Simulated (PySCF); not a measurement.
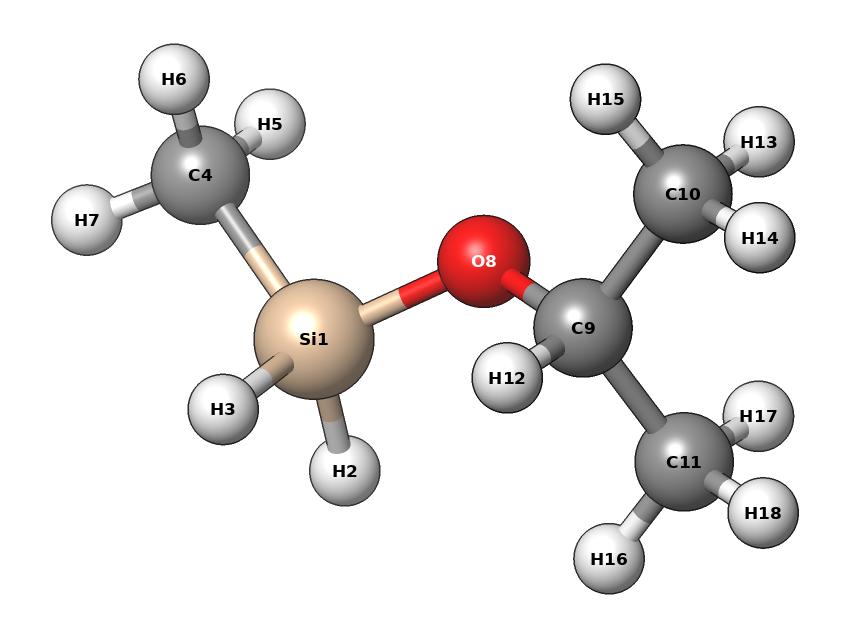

Computed geometry: PBE0-D3(BJ)/def2-SVP optimisation. No frequency run is at hand to confirm it as a minimum. Method: B3LYP/pcJ-1 indirect spin-spin coupling, non-relativistic, gas phase (PySCF 2.14.0). Isotopes: 13C, 1H, 17O, 29Si.

Give the spin–spin coupling constants of these pairs, with the number of bonds between them: Si1/C4, Si1/H2, Si1/H3, Si1/H5, Si1/C10, Si1/H12.

```csv
pair,bonds apart,J (Hz)
"Si1, C4",1,−63.8
"Si1, H2",1,−219.1
"Si1, H3",1,−211.1
"Si1, H5",2,9.4
"Si1, C10",3,−5.3
"Si1, H12",3,−3.9
```

Run time: the B3LYP/pcJ-1 indirect spin-spin coupling run behind this needed 81 s (wall time) on one thread of Arm Neoverse V1. Shared host.
